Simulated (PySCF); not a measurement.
# [PO2]+ (SMILES O=[P+]=O): QCISD(T)/STO-6G

What is the energy change on altering one bond length of [PO2]+ at QCISD(T)/STO-6G? Input form: a Python script.

The calculation is run with PySCF 2.14.0.

**1. The structure to begin with**

[PO2]+: 3 atoms, total charge +1, spin state singlet. As SMILES, `O=[P+]=O`. The shape is that of a GFN2-xTB optimisation.

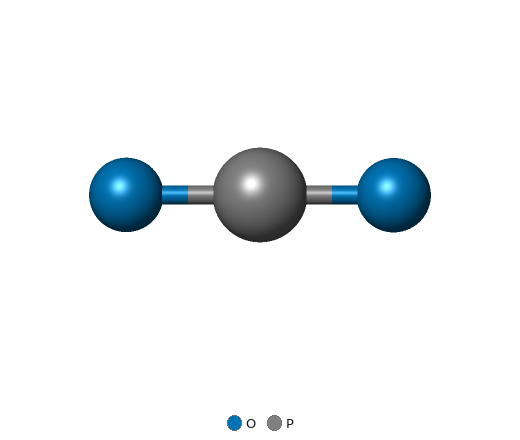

Viewed from a chosen angle; oxygen blue, phosphorus grey.

**2. The energy at QCISD(T)/STO-6G**

The input, calc.py:

```python
from pyscf import gto, scf, cc

mol = gto.M(
    atom='''
O      1.497211     1.938670     1.035910
P      0.000435    -0.000397     0.000643
O     -1.497646    -1.938273    -1.036553
''',
    verbose=3,
    basis='sto-6g',
    charge=1,
    max_memory=1860,
    unit='bohr',
)

myscf = scf.RHF(mol)
myscf.conv_tol = 1e-10
myscf.kernel()
if not myscf.converged:
    myscf = myscf.newton().run(myscf.mo_coeff, myscf.mo_occ)

mycc = cc.QCISD(myscf, frozen=7)
mycc.kernel()
e_t = mycc.qcisd_t()
e_tot = mycc.e_tot + e_t
print('E = %.10f Eh' % e_tot)
```

The run is started by

```
$ OMP_NUM_THREADS=1 python calc.py
```

The log of the run:

```text
converged SCF energy = -488.179762372625
E(QCISD) = -488.4183113895562  E_corr = -0.2385490169307159
QCISD(T) correction = -0.0317709542562375
E = -488.4500823438 Eh
```

It took 0.78 s on 1 thread of Arm Neoverse V2, shared host; peak memory 0.1 GiB.

**3. The distorted shape**

The input, calc.py:

```python
from pyscf import gto, cc

system = gto.Mole()
system.atom = [
    ('O', (1.742774, 2.257247, 1.205596)),
    ('P', (0.000230, -0.000210, 0.000340)),
    ('O', (-0.792520, -1.025690, -0.548520)),
]
system.spin = 0
system.verbose = 4
system.max_memory = 1860
system.basis = 'sto-6g'
system.charge = 1
system.build()

hf = system.RHF()
hf.conv_tol = 1e-10
hf.kernel()
if not hf.converged:
    hf = hf.newton().run(hf.mo_coeff, hf.mo_occ)

mycc = cc.QCISD(hf, frozen=7)
mycc.kernel()
e_t = mycc.qcisd_t()
etot = mycc.e_tot + e_t
print('Final energy', etot)
```

The run is started by

```
$ OMP_NUM_THREADS=1 python calc.py
```

The log of the run:

```text
PySCF version 2.14.0

[INPUT] num. atoms = 3
[INPUT] num. electrons = 30
[INPUT] charge = 1
[INPUT] spin (= nelec alpha-beta = 2S) = 0
[INPUT] symmetry False subgroup None
[INPUT] Mole.unit = angstrom
[INPUT] Symbol           X                Y                Z      unit          X                Y                Z       unit  Magmom
[INPUT]  1 O      1.742774000000   2.257247000000   1.205596000000 AA    3.293365557013   4.265578625496   2.278246256871 Bohr   0.0
[INPUT]  2 P      0.000230000000  -0.000210000000   0.000340000000 AA    0.000434637009  -0.000396842486   0.000642506882 Bohr   0.0
[INPUT]  3 O     -0.792520000000  -1.025690000000  -0.548520000000 AA   -1.497645748240  -1.938273188705  -1.036552573846 Bohr   0.0

nuclear repulsion = 73.1442983192313
number of shells = 11
number of NR pGTOs = 114
number of NR cGTOs = 19
basis = sto-6g
ecp = {}

******** <class 'pyscf.scf.hf.RHF'> ********
method = RHF
initial guess = minao
damping factor = 0
level_shift factor = 0
DIIS = <class 'pyscf.scf.diis.CDIIS'>
diis_start_cycle = 1
diis_space = 8
diis_damp = 0
SCF conv_tol = 1e-10
SCF conv_tol_grad = None
SCF max_cycles = 50
direct_scf = True
direct_scf_tol = 1e-13
Set gradient conv threshold to 1e-05
Initial guess from minao.
init E= -487.948234060789
  HOMO = -0.338757925127574  LUMO = -0.330040936320209  gap/eV = 0.23720
cycle= 1 E= -487.954117319421  delta_E= -0.00588  |g|= 0.704  |ddm|= 2.81
  HOMO = -0.494998331954033  LUMO = -0.200589624010363  gap/eV = 8.01127
cycle= 2 E= -487.997284725029  delta_E= -0.0432  |g|= 0.87  |ddm|= 1.71
  HOMO = -0.512096691562652  LUMO = -0.212083302858345  gap/eV = 8.16378
cycle= 3 E= -488.198723190488  delta_E= -0.201  |g|= 0.0707  |ddm|= 0.898
  HOMO = -0.589578730696648  LUMO = -0.167672361993011  gap/eV = 11.48066
cycle= 4 E= -488.201618964945  delta_E= -0.0029  |g|= 0.0109  |ddm|= 0.127
  HOMO = -0.578390447127404  LUMO = -0.173366194227735  gap/eV = 11.02127
cycle= 5 E= -488.201705601896  delta_E= -8.66e-05  |g|= 0.00456  |ddm|= 0.0289
  HOMO = -0.579619226333786  LUMO = -0.17277233876735  gap/eV = 11.07087
cycle= 6 E= -488.201720867398  delta_E= -1.53e-05  |g|= 0.000564  |ddm|= 0.0169
  HOMO = -0.580043200543494  LUMO = -0.172545550866369  gap/eV = 11.08858
cycle= 7 E= -488.201721044342  delta_E= -1.77e-07  |g|= 5.37e-05  |ddm|= 0.00172
  HOMO = -0.579993803248686  LUMO = -0.172574973537215  gap/eV = 11.08643
cycle= 8 E= -488.201721048684  delta_E= -4.34e-09  |g|= 8.19e-06  |ddm|= 0.000273
  HOMO = -0.579999912633937  LUMO = -0.172570504284901  gap/eV = 11.08672
cycle= 9 E= -488.201721048748  delta_E= -6.41e-11  |g|= 2.35e-06  |ddm|= 3.3e-05
  HOMO = -0.579999645799113  LUMO = -0.172570956348621  gap/eV = 11.08670
Extra cycle  E= -488.201721048755  delta_E= -6.82e-12  |g|= 2.3e-06  |ddm|= 5.18e-06
converged SCF energy = -488.201721048755

******** <class 'pyscf.cc.qcisd.QCISD'> ********
QCISD nocc = 8, nmo = 12
frozen orbitals 7
max_cycle = 50
direct = 0
conv_tol = 1e-07
conv_tol_normt = 1e-05
diis_space = 6
diis_start_cycle = 0
diis_start_energy_diff = 1e+09
Init t2, MP2 energy = -488.382902197326  E_corr(MP2) -0.181181148571263
Init E_corr(QCISD) = -0.181181148575263
cycle = 1  E_corr(QCISD) = -0.158341661797592  dE = 0.0228394868  norm(t1,t2) = 0.127192
cycle = 2  E_corr(QCISD) = -0.187524720639771  dE = -0.0291830588  norm(t1,t2) = 0.071531
cycle = 3  E_corr(QCISD) = -0.181559951860164  dE = 0.00596476878  norm(t1,t2) = 0.0440441
cycle = 4  E_corr(QCISD) = -0.188504283556667  dE = -0.0069443317  norm(t1,t2) = 0.028449
cycle = 5  E_corr(QCISD) = -0.195059062392956  dE = -0.00655477884  norm(t1,t2) = 0.0245097
cycle = 6  E_corr(QCISD) = -0.202607827132534  dE = -0.00754876474  norm(t1,t2) = 0.019756
cycle = 7  E_corr(QCISD) = -0.210570999600434  dE = -0.00796317247  norm(t1,t2) = 0.0137687
cycle = 8  E_corr(QCISD) = -0.206905922411517  dE = 0.00366507719  norm(t1,t2) = 0.00448203
cycle = 9  E_corr(QCISD) = -0.208209213599344  dE = -0.00130329119  norm(t1,t2) = 0.00193457
cycle = 10  E_corr(QCISD) = -0.207979877657687  dE = 0.000229335942  norm(t1,t2) = 0.00063798
cycle = 11  E_corr(QCISD) = -0.207965386744818  dE = 1.44909129e-05  norm(t1,t2) = 0.000237575
cycle = 12  E_corr(QCISD) = -0.207994001722224  dE = -2.86149774e-05  norm(t1,t2) = 0.000132641
cycle = 13  E_corr(QCISD) = -0.207985645502338  dE = 8.35621989e-06  norm(t1,t2) = 9.17081e-05
cycle = 14  E_corr(QCISD) = -0.207983387806367  dE = 2.25769597e-06  norm(t1,t2) = 7.39404e-05
cycle = 15  E_corr(QCISD) = -0.207993463190982  dE = -1.00753846e-05  norm(t1,t2) = 5.45124e-05
cycle = 16  E_corr(QCISD) = -0.207992185764613  dE = 1.27742637e-06  norm(t1,t2) = 3.4855e-05
cycle = 17  E_corr(QCISD) = -0.20799255835011  dE = -3.72585496e-07  norm(t1,t2) = 2.19525e-05
cycle = 18  E_corr(QCISD) = -0.207992071127015  dE = 4.87223094e-07  norm(t1,t2) = 1.64943e-05
cycle = 19  E_corr(QCISD) = -0.207990386308986  dE = 1.68481803e-06  norm(t1,t2) = 1.13886e-05
cycle = 20  E_corr(QCISD) = -0.207989506268769  dE = 8.80040217e-07  norm(t1,t2) = 6.00094e-06
cycle = 21  E_corr(QCISD) = -0.207989546533717  dE = -4.02649483e-08  norm(t1,t2) = 3.71002e-06
QCISD converged
E(QCISD) = -488.4097105952889  E_corr = -0.2079895465337171
QCISD(T) correction = -0.00558629135932015
Final energy -488.41529688664815
```

It took 0.92 s on 1 thread of Arm Neoverse V2, shared host; peak memory 0.12 GiB.

**4. Summary of results**

Level: QCISD(T)/STO-6G, 7 core orbitals frozen.

| quantity | value |
| --- | --- |
| first shape: total energy | -488.45008 Eh |
| first shape: HOMO energy (Hartree–Fock orbitals) | -19.53 eV |
| first shape: LUMO energy (Hartree–Fock orbitals) | -3.74 eV |
| first shape: HOMO–LUMO gap (Hartree–Fock orbitals) | 15.79 eV |
| first shape: correlation energy (7 core orbitals frozen) | -270.3 mEh |
| first shape: (T) correction | -31.77 mEh |
| first shape: T1 diagnostic | 0.039 |
| distorted shape: total energy | -488.41530 Eh |
| distorted shape: HOMO energy (Hartree–Fock orbitals) | -15.78 eV |
| distorted shape: LUMO energy (Hartree–Fock orbitals) | -4.70 eV |
| distorted shape: HOMO–LUMO gap (Hartree–Fock orbitals) | 11.09 eV |
| distorted shape: correlation energy (7 core orbitals frozen) | -213.6 mEh |
| distorted shape: (T) correction | -5.59 mEh |
| distorted shape: T1 diagnostic | 0.026 |
| energy change with the O1–P2 bond stretched from 1.407 to 3.096 Å | 0.947 eV |

What this shows: With the O1–P2 bond stretched from 1.407 to 3.096 Å the energy rises by 0.95 eV (91.3 kJ/mol). The first shape isn't relaxed at this level, so the change isn't measured from a minimum. The minimal basis adds a large error of its own. The T1 diagnostic (first shape) of 0.039 is above the customary mark for such species, so a single reference may not serve. Mulliken charges (first shape) of the mean-field density run from -0.27 on O1 to +1.53 on P2. The triples (first shape) make up 11.8 % of the correlation energy. The T1 diagnostic (distorted shape) of 0.026 is above the customary mark for such species, so a single reference may not serve. The triples (distorted shape) make up 2.6 % of the correlation energy.
